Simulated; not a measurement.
**Zr2CrO3: one candidate structure**

Where does Zr2CrO3 go from the start given, ScCo3B2 type (P6/mmm, No. 191)?

Computed with an electronic-structure code (DFT PBE, scalar-relativistic, plane waves, PAW, unless a step's input says otherwise).

## 1. The starting structure

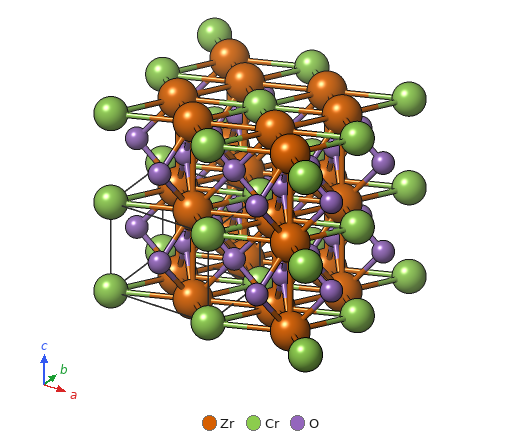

Start, viewed slightly off an axis; zirconium orange, chromium green, oxygen purple. 2×2×2 cells are drawn. Atoms on the faces are drawn again on the opposite ones.

Structure file:

```cif
data_structure
_symmetry_space_group_name_H-M 'P 1'
_symmetry_Int_Tables_number 1
_cell_length_a 4.9938
_cell_length_b 4.9938
_cell_length_c 3.0408
_cell_angle_alpha 90.000
_cell_angle_beta 90.000
_cell_angle_gamma 120.000
_cell_volume 65.67
loop_
_atom_site_label
_atom_site_type_symbol
_atom_site_fract_x
_atom_site_fract_y
_atom_site_fract_z
_atom_site_occupancy
Zr1 Zr 0.33333 0.66667 0.00000 1
Zr2 Zr 0.66667 0.33333 0.00000 1
Cr1 Cr 0.00000 0.00000 0.00000 1
O1 O 0.50000 0.00000 0.50000 1
O2 O 0.50000 0.50000 0.50000 1
O3 O 0.00000 0.50000 0.50000 1
```

## 2. A first look at the start

File input.yaml:

```yaml
crystal:
  lattice:
    - [4.9938133462, 0.0, 0.0]
    - [-2.4969066731, 4.3247692195, 0.0]
    - [0.0, 0.0, 3.0408222459]
  atoms:
    - { symbol: Zr, position: [0.3333333333, 0.6666666667, 0.0] }
    - { symbol: Zr, position: [0.6666666667, 0.3333333333, 0.0] }
    - { symbol: Cr, position: [0.0, 0.0, 0.0], spin: 3.0 }
    - { symbol: O, position: [0.5, 0.0, 0.5] }
    - { symbol: O, position: [0.5, 0.5, 0.5] }
    - { symbol: O, position: [0.0, 0.5, 0.5] }
basis:
  ecutwfc: 420
kpoints:
  mp_grid: { grid: [6, 6, 6] }
hamiltonian:
  xc: pbe
scf:
  occupations: { method: gaussian, width: 0.1 }
  lower_state_search: "off"
output:
  forces: true
  stress: true
  eigenvalues: true
  populations: true
magnetization:
  spin_polarized: true
```

On the command line:

```sh
$ dft run input.yaml --threads 1 --pin off --max-ram 2560MiB --backend cpu --events-out ev --progress --plain --runs-dir out
```

Log (excerpt; [...] marks lines left out):

```text
Warning: RAYON_NUM_THREADS=1 ignored (pool sized by the plan → 1); use --threads N
[...]
Pseudopotentials: kind: paw
Pseudopotential: Zr, paw, valence charge 12, recommended cutoff 420 eV (normal), Zr.paw
Pseudopotential: Cr, paw, valence charge 14, recommended cutoff 420 eV (normal), Cr.paw
Pseudopotential: O, paw, valence charge 6, recommended cutoff 420 eV (normal), O.paw
Functional definition: PBE
[...]
Crystal: 6 atoms, lattice volume = 65.673 Å³
Basis set: ecut = 420 eV, 1301 PW (Γ), exchange–correlation on 72×72×48 points (8 copies of the dense FFT grid, shifted against one another)
Bands: 36, of which v1, the nominal top of the filled ones, is band 28 counted from 1 (27 counted from 0)
Symmetry: 24 space group operations
Space group: P6/mmm (ITA 191), of the structure as read, at distance tolerance 4.0e-5 Å
Magnetic group: BNS 191.233 (UNI 1463), of the structure as read, at distance tolerance 4.0e-5 Å
k-points: 28 of 216
[...]
Starting moments: Σ|m| = 3 μB on 1 of 6 sites
[...]
SCF iter   1: F=—  HF=-13449.725644 eV  |F-HF|=—  |Δ(HF+E_count)|=         —  Δρ=6.14e-2 (↑6.14e-2 ↓3.82e-2)  dr2=5.00e0  dr2_m=4.74e-1  M=3.240 μB ∫|m|=3.609 μB  β_m=0.30  ethr=3.10e-3  ⟨swp⟩=5.0  Hψ=7062  notcnv=0
[...]
spin=Collinear: Kerker preconditioning applied to the charge; magnetization (m = ρ↑ − ρ↓) channel mixes plain (no charge-response kernel on spin).
[...]
SCF converged after 15 iterations
Magnetization: 4.0808 μB (30.0404 up, 25.9596 down)
Absolute magnetization: 4.5981 μB (∫|ρ↑−ρ↓|, with the PAW one-centre terms)
Spin contamination: 0.2963 ħ² per cell (⟨S²⟩ above its minimum at these occupations)
Per-site moments (μB) at R_I (Å): [(-0.058254491769056456, 0.8642668421420421), (-0.0582544917690566, 0.8642668421420421), (3.791651058733182, 1.1893115353717088), (0.035907031911800225, 0.8642668421420421), (0.03590703191180023, 0.8642668421420423), (0.03590703191179991, 0.8642668421420421)]
Free energy (F): -13449.355793 eV
[...]
E sigma→0 (E₀):  -13449.346340 eV
Entropy (-TS):   -0.018906 eV (-3.151 meV/atom)
Fermi energy:    17.554019 eV
[...]
--- Forces (eV/Å), atoms counted from 1 ---
  atom   1  Zr     0.00000000    -0.00000000     0.00000000
  atom   2  Zr     0.00000000     0.00000000     0.00000000
  atom   3  Cr     0.00000000     0.00000000     0.00000000
  atom   4  O      0.00000000    -0.00000000     0.00000000
  atom   5  O      0.00000000     0.00000000     0.00000000
  atom   6  O      0.00000000    -0.00000000     0.00000000
[...]
--- Stress (GPa, compression-positive) ---
       53.702431      -0.000000       0.000000
       -0.000000      53.702431      -0.000000
        0.000000      -0.000000      39.831966
  P = ⅓ Tr σ = 49.0789 GPa (490.789 kbar)
--- Band table (eV; the first three rows and the last of 56) ---
[...]
--- Löwdin populations: 6 sites ---
  site symbol       q [e]    m [muB]
     0     Zr     11.2179    -0.1438
     1     Zr     11.2179    -0.1438
     2     Cr     13.6330     4.2450
     3      O      6.5617     0.0363
     4      O      6.5617     0.0363
     5      O      6.5617     0.0363
  spilling = 0.004394 (of n_electrons = 56.000000)
```

Run time: 11 s. Hardware: 1 thread of Arm Neoverse V2, shared host; peak memory 0.42 GiB.

By site:

```csv
atom,moment in the atom's sphere (μB),Löwdin electrons
Zr1,-0.06,11.22
Zr2,-0.06,11.22
Cr3,3.79,13.63
O4,0.04,6.56
O5,0.04,6.56
O6,0.04,6.56
```

The Löwdin counts miss 0.25 of the 56 electrons, which the atomic orbitals do not span, so they are no charges.

Read-out: pressure 49.1 GPa, largest force 0.00 eV/Å, gap on this mesh none (metal). Stress or forces are large, so a loose relaxation on a coarse mesh comes first.

## 3. A loose first relaxation

input.yaml, as its differences from that of step 2:

```diff
@@ -8,3 +8,3 @@
     - { symbol: Zr, position: [0.6666666667, 0.3333333333, 0.0] }
-    - { symbol: Cr, position: [0.0, 0.0, 0.0], spin: 3.0 }
+    - { symbol: Cr, position: [0.0, 0.0, 0.0], spin: 4.17 }
     - { symbol: O, position: [0.5, 0.0, 0.5] }
@@ -28 +28,6 @@
   spin_polarized: true
+relax:
+  adjacent_minimum: "off"
+  f_tol: 0.04
+  max_steps: 70
+  cell: { stress_tol: 0.4 }
```

On the command line:

```sh
$ dft run input.yaml --threads 1 --pin off --max-ram 2560MiB --backend cpu --events-out ev --progress --plain --runs-dir out
```

Log:

```text
Warning: RAYON_NUM_THREADS=1 ignored (pool sized by the plan → 1); use --threads N
Engine: dft, aarch64-unknown-linux-gnu
Pseudopotentials: kind: paw
Pseudopotential: Zr, paw, valence charge 12, recommended cutoff 420 eV (normal), Zr.paw
Pseudopotential: Cr, paw, valence charge 14, recommended cutoff 420 eV (normal), Cr.paw
Pseudopotential: O, paw, valence charge 6, recommended cutoff 420 eV (normal), O.paw
Functional definition: PBE
  parameter kappa = 0.804
  parameter beta = 0.06672455060314922
  exchange = pbe_x(kappa = kappa, mu = beta*pi^2/3)
  correlation = pbe_c(beta = beta)
Crystal: 6 atoms, lattice volume = 65.673 Å³
Basis set: ecut = 420 eV, 1301 PW (Γ), exchange–correlation on 72×72×48 points (8 copies of the dense FFT grid, shifted against one another)
Bands: 37, of which v1, the nominal top of the filled ones, is band 28 counted from 1 (27 counted from 0)
Symmetry: 24 space group operations
Space group: P6/mmm (ITA 191), of the structure as read, at distance tolerance 4.0e-5 Å
Magnetic group: BNS 191.233 (UNI 1463), of the structure as read, at distance tolerance 4.0e-5 Å
k-points: 28 of 216
Non-local potential: Zr, projectors of the file, l = 0: 3, l = 1: 2, l = 2: 2, l = 3: 2
Non-local potential: Cr, projectors of the file, l = 0: 3, l = 1: 2, l = 2: 3, l = 3: 1
Non-local potential: O, projectors of the file, l = 0: 2, l = 1: 2, l = 2: 1
PAW form: soft (Blöchl's): semilocal exchange-correlation on the pseudo side does not see the compensation charge
PAW one-centre angular grid: Zr, 590 points (default); XC on 64 Gauss nodes
PAW one-centre angular grid: Cr, 590 points (default); XC on 64 Gauss nodes
PAW one-centre angular grid: O, 110 points (default); XC on 64 Gauss nodes
Initial density: superposition of atomic densities (chi_scale 0.1, normalization cell, long waves kept (reshape's long-wave potential 0.02 eV rms))
Starting moments: Σ|m| = 4.17 μB on 1 of 6 sites
Initial wavefunctions: pseudopotential atomic-orbital guess
Functional: x = pbe(κ = 0.804, μ = 0.2195149727645171), c = pbe(β = 0.06672455060314922)
SCF iter   1: F=—  HF=-13449.875201 eV  |F-HF|=—  |Δ(HF+E_count)|=         —  Δρ=4.53e-2 (↑4.53e-2 ↓3.87e-2)  dr2=4.25e0  dr2_m=9.59e-2  M=3.954 μB ∫|m|=4.317 μB  β_m=0.30  ethr=3.10e-3  ⟨swp⟩=5.1  Hψ=7330  notcnv=0
preconditioner: auto → Kerker (q_TF=auto, 2.657 Å⁻¹)  [metal: Δε(μ)=0.010 eV  Ē_g=15.587 eV  σ=0.100 eV  W_gap=0.06  n_scr=26 (ndim 8)  ℏωp=30.4 eV  f_vac=0.000  D(μ)=3.90/eV (n_scr^D=44)]
spin=Collinear: Kerker preconditioning applied to the charge; magnetization (m = ρ↑ − ρ↓) channel mixes plain (no charge-response kernel on spin).
SCF iter   2: F=—  HF=-13449.377147 eV  |F-HF|=—  |Δ(HF+E_count)|=   4.98e-1  Δρ=2.02e-2 (↑1.78e-2 ↓2.02e-2)  dr2=9.85e-1  dr2_m=2.05e-2  M=3.836 μB ∫|m|=4.269 μB  β_m=0.30  ethr=3.10e-3  ⟨swp⟩=2.2  Hψ=3111  notcnv=0  defer=145
SCF iter   3: F=—  HF=-13449.337365 eV  |F-HF|=—  |Δ(HF+E_count)|=   3.98e-2  Δρ=1.33e-2 (↑1.25e-2 ↓1.33e-2)  dr2=4.06e-1  dr2_m=1.84e-2  M=3.960 μB ∫|m|=4.383 μB  β_m=0.30  ethr=1.76e-3  ⟨swp⟩=2.0  Hψ=2541  notcnv=0  defer=144
Mixer restart at iter 3: flushing history
spin-set hold released at iteration 3 (the charge has settled, or the pull on large starting moments outlasts its swing): the magnetisation degrees of freedom join the quasi-Newton model from the next iteration; the mixer history was flushed
SCF iter   4: F=—  HF=-13449.338480 eV  |F-HF|=—  |Δ(HF+E_count)|=   1.11e-3  Δρ=1.02e-2 (↑9.02e-3 ↓1.02e-2)  dr2=2.36e-1  dr2_m=9.99e-3  M=3.986 μB ∫|m|=4.424 μB  β_m=0.65  ethr=7.25e-4  ⟨swp⟩=1.5  Hψ=2047  notcnv=0  defer=144
SCF iter   5: F=—  HF=-13449.367891 eV  |F-HF|=—  |Δ(HF+E_count)|=   2.94e-2  Δρ=8.78e-3 (↑8.78e-3 ↓4.16e-3)  dr2=1.21e-1  dr2_m=5.88e-3  M=4.048 μB ∫|m|=4.566 μB  β_m=0.53  ethr=4.22e-4  ⟨swp⟩=2.4  Hψ=3392  notcnv=0  defer=144
SCF iter   6: F=—  HF=-13449.353338 eV  |F-HF|=—  |Δ(HF+E_count)|=   1.46e-2  Δρ=1.91e-3 (↑1.91e-3 ↓1.72e-3)  dr2=5.12e-3  dr2_m=3.79e-4  M=4.071 μB ∫|m|=4.581 μB  β_m=0.67  ethr=2.17e-4  ⟨swp⟩=2.0  Hψ=2847  notcnv=0  defer=146
SCF iter   7: F=—  HF=-13449.355499 eV  |F-HF|=—  |Δ(HF+E_count)|=   2.16e-3  Δρ=7.99e-4 (↑7.99e-4 ↓7.16e-4)  dr2=1.07e-3  dr2_m=4.23e-5  M=4.078 μB ∫|m|=4.595 μB  β_m=0.71  ethr=9.15e-6  ⟨swp⟩=2.4  Hψ=3233  notcnv=0  defer=146
SCF iter   8: F=—  HF=-13449.355742 eV  |F-HF|=—  |Δ(HF+E_count)|=   2.43e-4  Δρ=1.82e-4 (↑1.82e-4 ↓1.78e-4)  dr2=5.25e-5  dr2_m=4.74e-6  M=4.080 μB ∫|m|=4.599 μB  β_m=0.85  ethr=1.91e-6  ⟨swp⟩=2.0  Hψ=2728  notcnv=0  defer=146
SCF iter   9: F=—  HF=-13449.355788 eV  |F-HF|=—  |Δ(HF+E_count)|=   4.62e-5  Δρ=6.45e-5 (↑5.41e-5 ↓6.45e-5)  dr2=5.28e-6  dr2_m=4.66e-7  M=4.080 μB ∫|m|=4.598 μB  β_m=0.93  ethr=9.37e-8  ⟨swp⟩=2.3  Hψ=3171  notcnv=0  defer=146
SCF iter  10: F=—  HF=-13449.355793 eV  |F-HF|=—  |Δ(HF+E_count)|=   4.91e-6  Δρ=1.65e-5 (↑1.65e-5 ↓1.09e-5)  dr2=4.33e-7  dr2_m=5.43e-8  M=4.080 μB ∫|m|=4.598 μB  β_m=0.96  ethr=9.43e-9  ⟨swp⟩=2.0  Hψ=2958  notcnv=0  defer=146
SCF iter  11: F=—  HF=-13449.355793 eV  |F-HF|=—  |Δ(HF+E_count)|=   1.64e-7  Δρ=1.57e-5 (↑1.57e-5 ↓7.38e-6)  dr2=4.75e-7  dr2_m=1.75e-8  M=4.081 μB ∫|m|=4.598 μB  β_m=0.96  ethr=1.79e-10  ⟨swp⟩=9.5  Hψ=7925  notcnv=0
SCF iter  12: F=-13449.355793 eV  HF=-13449.355793 eV  |F-HF|=1.18e-8  |Δ(HF+E_count)|=   4.43e-8  Δρ=1.95e-6 (↑1.95e-6 ↓1.61e-6)  dr2=1.38e-8  dr2_m=5.08e-10  M=4.081 μB ∫|m|=4.598 μB  ethr=1.79e-10  ⟨swp⟩=2.1  Hψ=5999  notcnv=0
SCF 1 converged in 12 iterations: F = -13449.355793 eV  dr2 = 1.38e-8
relax step   1: F+E_penalty+E_count = -13449.35579282 eV  Δ(F+E_penalty+E_count) = +0.000e0 eV  max|allowed force component| = 2.313e-18 eV/Å  Δτ_max = 0.0000 Å  P = +49.079 GPa  Ω = 65.673 Å³  (12 SCF iters, dr2 threshold 1.00e-7 eV, accepted)
[... from here on, the SCF cycles and remarks between the steps are left out ...]
relax step   2: F+E_penalty+E_count = -13451.00619425 eV  Δ(F+E_penalty+E_count) = -1.650e0 eV  max|allowed force component| = 4.915e-18 eV/Å  Δτ_max = 0.0000 Å  P = +17.401 GPa  Ω = 73.411 Å³  energy of the carried Pulay correction = -2.717e-2 eV  (10 SCF iters, dr2 threshold 6.00e-7 eV, accepted)
relax step   3: F+E_penalty+E_count = -13451.46891273 eV  Δ(F+E_penalty+E_count) = -4.627e-1 eV  max|allowed force component| = 3.431e-17 eV/Å  Δτ_max = 0.0000 Å  P = +2.957 GPa  Ω = 78.961 Å³  energy of the carried Pulay correction = -4.590e-2 eV  (11 SCF iters, dr2 threshold 6.00e-7 eV, accepted)
relax step   4: F+E_penalty+E_count = -13451.48762103 eV  Δ(F+E_penalty+E_count) = -1.871e-2 eV  max|allowed force component| = 2.236e-17 eV/Å  Δτ_max = 0.0000 Å  P = +0.175 GPa  Ω = 80.233 Å³  energy of the carried Pulay correction = -5.010e-2 eV  (7 SCF iters, dr2 threshold 6.00e-7 eV, accepted)
relax step   5: F+E_penalty+E_count = -13451.48770659 eV  Δ(F+E_penalty+E_count) = -8.556e-5 eV  max|allowed force component| = 3.469e-17 eV/Å  Δτ_max = 0.0000 Å  P = -0.061 GPa  Ω = 80.370 Å³  energy of the carried Pulay correction = -5.059e-2 eV  (6 SCF iters, dr2 threshold 4.39e-7 eV, accepted)
relax step   6: F+E_penalty+E_count = -13451.69428419 eV  Δ(F+E_penalty+E_count) = -2.066e-1 eV  max|allowed force component| = 5.667e-17 eV/Å  Δτ_max = 0.0000 Å  P = +3.168 GPa  Ω = 80.370 Å³  stress off target by 4.21e0 GPa  SCF on the basis re-selected at this cell (its energy is not comparable with the rows above)  (8 SCF iters)
relax step   7: F+E_penalty+E_count = -13451.72042023 eV  Δ(F+E_penalty+E_count) = -2.614e-2 eV  max|allowed force component| = 6.553e-17 eV/Å  Δτ_max = 0.0000 Å  P = +1.038 GPa  Ω = 81.751 Å³  energy of the carried Pulay correction = -4.450e-3 eV  (8 SCF iters, dr2 threshold 6.00e-7 eV, accepted)
relax step   8: F+E_penalty+E_count = -13451.72007134 eV  Δ(F+E_penalty+E_count) = +3.489e-4 eV  max|allowed force component| = 3.123e-17 eV/Å  Δτ_max = 0.0000 Å  P = -0.194 GPa  Ω = 82.400 Å³  energy of the carried Pulay correction = -6.657e-3 eV  (6 SCF iters, dr2 threshold 6.00e-7 eV, accepted)
relax step   9: F+E_penalty+E_count = -13451.72744361 eV  Δ(F+E_penalty+E_count) = -7.372e-3 eV  max|allowed force component| = 3.701e-17 eV/Å  Δτ_max = 0.0000 Å  P = -0.160 GPa  Ω = 82.400 Å³  stress off target by 4.03e-1 GPa  SCF on the basis re-selected at this cell (its energy is not comparable with the rows above)  (6 SCF iters)
relax step  10: F+E_penalty+E_count = -13451.72766348 eV  Δ(F+E_penalty+E_count) = -2.199e-4 eV  max|allowed force component| = 6.669e-17 eV/Å  Δτ_max = 0.0000 Å  P = -0.013 GPa  Ω = 82.364 Å³  energy of the carried Pulay correction = +8.167e-5 eV  (6 SCF iters, dr2 threshold 4.07e-7 eV, accepted)
relax step  11: F+E_penalty+E_count = -13451.72752766 eV  Δ(F+E_penalty+E_count) = +1.358e-4 eV  max|allowed force component| = 6.476e-17 eV/Å  Δτ_max = 0.0000 Å  P = -0.013 GPa  Ω = 82.364 Å³  stress off target by 3.00e-2 GPa  SCF on the basis re-selected at this cell (its energy is not comparable with the rows above)  (4 SCF iters)
basis re-selected at this cell: Δ(F+E_penalty+E_count) = +1.358e-4 eV, ΔP = -0.001 GPa vs the last step (what re-selecting the basis moved, of the pressure what is left beyond the Pulay correction that the steps carried, after the strain that the cell walked since its last selection, with what the two solves' SCF thresholds leave and, on support functions, any second-order correction that the steps lacked; it is no measure of the basis error at this ecutwfc). The dense FFT grid was sized anew with the basis: this SCF ran on 40×40×20 points, the steps before it on 40×40×24, so part of this shift can come from that change (see relax.cell in the input reference). This SCF's stress stands 3.00e-2 GPa from its target on what of the cell is left free (relax.cell.stress_tol is 4.00e-1 GPa) and its largest allowed force component is 6.48e-17 eV/Å (relax.f_tol is 4.00e-2 eV/Å): within both
SCF converged after 4 iterations
Magnetization: 5.1134 μB (30.5567 up, 25.4433 down)
Absolute magnetization: 5.1430 μB (∫|ρ↑−ρ↓|, with the PAW one-centre terms)
Spin contamination: 0.0862 ħ² per cell (⟨S²⟩ above its minimum at these occupations)
Per-site moments (μB) at R_I (Å): [(0.00785993527099518, 0.9118539075502157), (0.007859935270995181, 0.9118539075502157), (4.244591970669449, 1.2339604829280435), (0.07084729302146617, 0.9118539075502158), (0.07084729302146577, 0.911853907550216), (0.07084729302146543, 0.9118539075502157)]
Free energy (F): -13451.727528 eV
Harris-Foulkes:  -13451.727528 eV  (|F-HF|=8.29e-10)
Internal energy: -13451.720411 eV  (E = F + TS)
E sigma→0 (E₀):  -13451.723969 eV
Entropy (-TS):   -0.007117 eV (-1.186 meV/atom)
Fermi energy:    13.916688 eV
--- Per-component energies (eV) ---
  E_band       = -409.062362
  E_kinetic    = 1537.614958
  E_local      = -3778.860906  (includes V_loc(G=0)·N_el)
  E_nonlocal   = 387.976558
  E_hartree    = 1401.526011
  E_xc         = -684.132312
  E_vxc        = -842.224996  (∫ρ·V_xc dr)
  E_paw        = -7583.188610  (= ΣΔE_a)
  E_vpaw       = -516.628667  (= ΣTr[D̂ρ^β])
  E_aug_tail   = 0.007768  (compensation charges beyond the density's cutoff)
  E_ewald      = -4732.663877
  E_smearing   = -0.007117  (= −TS)
  E_closure    = 0.000000  (closes the sum)
  Σ components = -13451.727528   (vs F -13451.727528, Δ=0.00e0)
--- Forces (eV/Å), atoms counted from 1 ---
  atom   1  Zr    -0.00000000    -0.00000000    -0.00000000
  atom   2  Zr     0.00000000     0.00000000     0.00000000
  atom   3  Cr     0.00000000     0.00000000     0.00000000
  atom   4  O     -0.00000000    -0.00000000     0.00000000
  atom   5  O      0.00000000     0.00000000     0.00000000
  atom   6  O      0.00000000     0.00000000     0.00000000
  max |Σ_I F_I| component: 1.05e-30 eV/Å
--- Stress (GPa, compression-positive) ---
       -0.005129      -0.000000      -0.000000
       -0.000000      -0.005129      -0.000000
       -0.000000      -0.000000      -0.030042
  P = ⅓ Tr σ = -0.0134 GPa (-0.134 kbar)
--- Band table (eV; the first three rows and the last of 56) ---
  k-point 0 ↑: bands = ["-58.7875", "-36.7479", "-36.6752", "-30.2137", "-30.2137", "-30.1180", "-15.2650", "-15.2650", "-14.6808", "-14.6808", "-14.3024", "-14.1794", "-7.0307", "-5.6751", "-5.6751", "4.9068", "6.9329", "6.9329", "7.3771", "7.3771", "8.7211", "8.7211", "9.0043", "9.3519", "9.5143", "11.1167", "12.1359", "12.1359", "12.9823", "13.0017", "13.0017", "14.5691", "14.5691", "15.5630", "15.5630", "15.7263", "16.0190"]
[... 3 lines left out ...]
--- Relaxed structure (8 steps of the walk, 8 accepted, 3 SCFs on fresh bases) ---
  F+E_penalty+E_count = -13451.72752766 eV   max|allowed force component| = 6.476e-17 eV/Å   (the final SCF, on the basis selected at the relaxed cell)
  cell:  # Å, volume = 82.3640 Å³
    - [5.63851645522583, 7.787215380463147e-33, 4.643524477508318e-34]
    - [-2.819258227612915, 4.883098489882151, 5.168802275637699e-35]
    - [2.8275250899079753e-34, 1.995900063464453e-34, 2.9914193525528323]
  atoms:
    - { symbol: Zr, position: [0.3333333333333333, 0.6666666666666667, -1.0691058840368783e-50] }
    - { symbol: Zr, position: [0.6666666666666667, 0.3333333333333333, 0.0] }
    - { symbol: Cr, position: [-1.394600377396235e-33, 3.069344045334015e-35, 3.2944368572595385e-83] }
    - { symbol: O, position: [0.5, -2.961105212501072e-35, 0.49999999999999994] }
    - { symbol: O, position: [0.5, 0.5, 0.49999999999999994] }
    - { symbol: O, position: [-3.5291716894221337e-35, 0.5, 0.49999999999999994] }
--- Löwdin populations: 6 sites ---
  site symbol       q [e]    m [muB]
     0     Zr     11.0256     0.0398
     1     Zr     11.0256     0.0398
     2     Cr     13.7805     4.7786
     3      O      6.6381     0.0709
     4      O      6.6381     0.0709
     5      O      6.6381     0.0709
  spilling = 0.004535 (of n_electrons = 56.000000)
```

It took 96 s on 1 thread of Arm Neoverse V2, shared host; peak memory 0.47 GiB.

Step by step:

```
step  energy from step 1 (eV/cell)  largest force component (eV/Å)  pressure (GPa)  volume (Å³)
   1                        0.0000                          0.0000           49.08        65.67
   2                       -1.6504                          0.0000           17.40        73.41
   3                       -2.1131                          0.0000            2.96        78.96
   4                       -2.1318                          0.0000            0.18        80.23
   5                       -2.1319                          0.0000           -0.06        80.37
   6                       -2.3385                          0.0000            3.17        80.37
   7                       -2.3646                          0.0000            1.04        81.75
   8                       -2.3643                          0.0000           -0.19        82.40
   9                       -2.3717                          0.0000           -0.16        82.40
  10                       -2.3719                          0.0000           -0.01        82.36
  11                       -2.3717                          0.0000           -0.01        82.36
```

Step 1 is the start. Steps 6, 9, 11 each repeat the geometry before them on a plane-wave basis chosen anew, so the energy can jump there without any move.

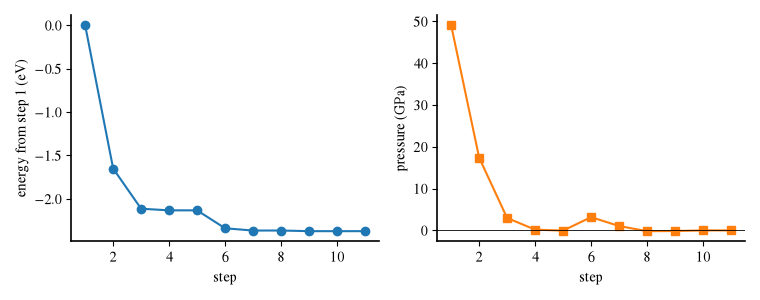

Energy and pressure along the relaxation.

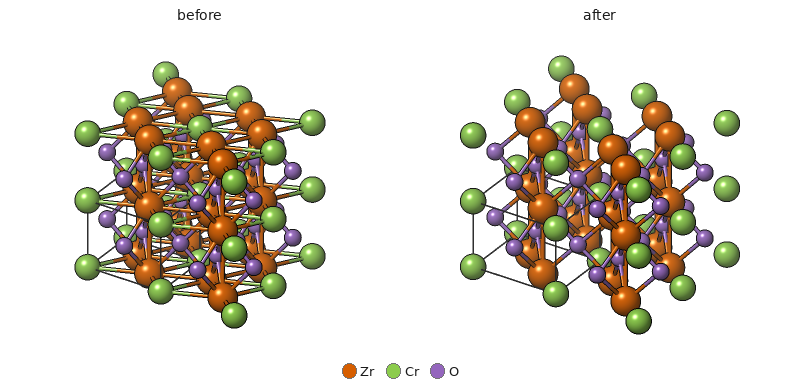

The structure before (left) and after (right) the relaxation, drawn at the same scale.

|  | before | after | change |
| --- | --- | --- | --- |
| a (Å) | 4.994 | 5.639 | +12.9 % |
| b (Å) | 4.994 | 5.639 | +12.9 % |
| c (Å) | 3.041 | 2.991 | -1.6 % |
| volume (Å³/atom) | 10.95 | 13.73 | +25.4 % |
| shortest distance (Å) | 2.095 | 2.211 | +5.5 % |
| space group (0.01 Å) | P6/mmm | P6/mmm | same |

The run keeps the 24 symmetry operations of the start, so it could not have lowered the symmetry.

Site by site:

```csv
atom,moment in the atom's sphere (μB),Löwdin electrons
Zr1,0.01,11.03
Zr2,0.01,11.03
Cr3,4.24,13.78
O4,0.07,6.64
O5,0.07,6.64
O6,0.07,6.64
```

The Löwdin counts miss 0.25 of the 56 electrons, which the atomic orbitals do not span, so they are no charges.

(Continued in part 2 of 2.)
